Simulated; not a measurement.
# PN (built on the sites of a database entry of SbAs), mode at q = (0, -0.5, -0.5) of 469.3i cm⁻¹, pattern of space group no. 11: energy from the parent against largest atomic shift, fitted and tested on a withheld row

System: PN (built on the sites of a database entry of SbAs), mode at q = (0, -0.5, -0.5) of 469.3i cm⁻¹, pattern of space group no. 11, 2 P and 2 N in the cell. Cell as run: a = 3.046, b = 3.046, c = 4.308 Å, angles 90.0, 90.0, 90.0°, 4 atoms. From the study “What PN (built on the sites of a database entry of SbAs) distorts into”.

Method: DFT PBEsol, scalar-relativistic, plane waves, PAW. Settings shared by all rows: cutoff 420 eV, Gaussian occupations, smearing width 0.02 eV. Each path keeps the symmetry of its pattern, so a lower phase may lie along a pattern not tried. The starting cell was built on a prototype and not taken from a measurement, so the phase need not exist.

The table, with one value held back:

| largest atomic shift (Å) | energy from the parent (meV/atom) |
| --- | --- |
| 0 | 0 |
| 0.04 | -7 |
| 0.08 | -28 |
| 0.14 | ? |
| 0.22 | -170 |
| 0.32 | -241 |
| 0.45 | -99 |
| 0.6 | 824 |

**Question.** Fit the rows given and predict the energy from the parent at largest atomic shift = 0.14 Å.

**Law.** Measured from the parent, where it is zero, the energy is expanded in even powers of the amplitude, as for a mode whose two signs are alike. In symbols, E = c2 u² + c4 u⁴ + c6 u⁶, with energy from the parent in meV/atom.

**Fit.** Least squares on 6 rows gives c2 = -4429, c4 = 20528.8 and c6 = -5190.91.

```
largest atomic shift (Å)  computed     fit  computed − fit
                    0.04        -7    -7.0             0.0
                    0.08       -28   -27.5            -0.5
                    0.22      -170  -166.9            -3.1
                    0.32      -241  -243.8             2.8
                    0.45       -99   -98.2            -0.8
                     0.6       824   823.9             0.1
```

The quadratic term is negative, so the parent is unstable along this mode; the fit's minimum lies at u = 0.336 Å, 246 meV/atom down.

**Prediction.** At largest atomic shift = 0.14 Å the law predicts -79.0 meV/atom. The computed value is -80 meV/atom, 1.0 below the prediction. The row lies between fitted rows, so this is an interpolation. The miss is smaller than the rms residual of the fit, 1.8.

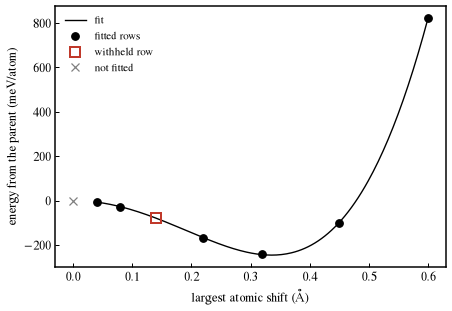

The rows, the fitted law and the withheld row.

Measured cost of this study's runs, whether or not they are used above (PN, cutoff 420 eV), all on 4 threads of Arm Neoverse V1, shared host:

| run | level | atoms | k-mesh | q-mesh | runs | wall time |
| --- | --- | --- | --- | --- | --- | --- |
| SCF | PBEsol | 2 | 9×9×9 to 12×12×12 | – | 28 | 0.51 to 13 s each |
| cell relaxation | PBEsol | 2 | 10×10×6 to 14×14×14 | – | 10 | 1.9 s to 3.7 min each |
| DFPT phonons | PBEsol | 2 | 12×12×12 to 14×14×14 | various | 3 | 8.8 s to 3.6 min each |
| DFPT phonons and Raman tensors | PBEsol | 2 | 10×10×6 to 12×12×12 | – | 2 | 1.9 to 2 min each |
| SCF | PBEsol | 4 | 10×10×8 | – | 23 | 2 to 4.7 s each |
| cell relaxation | PBEsol | 4 | 10×10×8 to 12×12×12 | – | 4 | 29 s to 2.4 min each |
| DFPT phonons | PBEsol | 4 | 12×12×12 | – | 2 | 30 s each |
| SCF | PBEsol, spin-orbit | 4 | 10×10×8 | – | 1 | 21 s |

[Logs are printed without paths, hosts, clocks, repeated set-up lines and the standing remarks that a program may print on its own settings, such as how far it seeks lower states.]

[Hosts, paths, dates, database ids (printed as entryN), source tags and the programs' standing remarks are cut or masked in the printed files.]
